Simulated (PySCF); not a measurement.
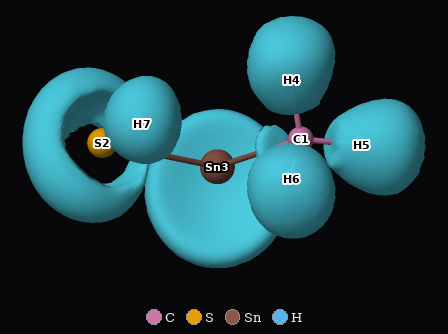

CH$_{4}$SSn (SMILES [CH3][Sn]#[SH]). Isosurface of the ELF at 0.85 (cyan), seen from one side. Only the valence region is drawn (cores and ρ < 0.01 e/Å³ removed).

Geometry: BLYP-D3(BJ)/def2-SVP; core potentials replace the inner electrons of Sn.

Level of theory: Gaussian-basis quantum chemistry of an isolated molecule with PySCF, energy and nuclear gradient, functional PBE0 in PySCF.

The calculation's input:

```
from pyscf import gto, dft

mol = gto.M(
    atom='''
C   -1.874083  -0.211799  -1.395528
S   -1.535466  -2.539624  -3.969632
Sn  -3.002025  -0.617974  -3.308873
H   -1.899109  -1.117053  -0.754183
H   -2.310912   0.639217  -0.836295
H   -0.814676   0.017188  -1.633403
H   -0.715019  -2.479131  -2.879933
''',
    ecp={'Sn': 'def2-svp'},
    max_memory=3720,
    verbose=3,
    basis='def2-tzvpd',
    charge=0,
)

mf = dft.RKS(mol, xc='pbe0')
mf = mf.density_fit(auxbasis='def2-universal-jkfit')
mf.grids.level = 3
mf.max_cycle = 100
mf.conv_tol = 1e-09
mf.kernel()
if not mf.converged:
    mf = mf.newton().run(mf.mo_coeff, mf.mo_occ)

energy = mf.e_tot
print('E = %.10f Eh' % energy)
grad = mf.nuc_grad_method().kernel()
dip = mf.dip_moment()
pop, q = mf.mulliken_pop()
```

Command:

```sh
OMP_NUM_THREADS=2 python calc.py
```

> Identify the bonds, lone pairs and shells in this picture.

The ELF exceeds this value in four regions around hydrogen nuclei, one lobe of the valence shell of C pointing towards Sn (polar bonds), one lobe on Sn, pointing away from the bonds (lone pairs) and one region wrapped around S (its valence shell).

Values along some short contacts:
C–Sn (2.26 Å): the ELF peaks at about 0.90 in the valence shell of C, 0.8 Å from its nucleus, and drops to about 0.20 between the two atoms. Sn–S (2.51 Å): the ELF peaks at about 0.85 in the valence shell of S, 0.9 Å from its nucleus, and drops to about 0.15 between the two atoms.

Timing: the PySCF run behind this (7 atoms in its input) took 49 s on 2 threads of Intel Xeon at 2.5 GHz (Skylake/Cascade Lake). The host was shared, so the time is rough.
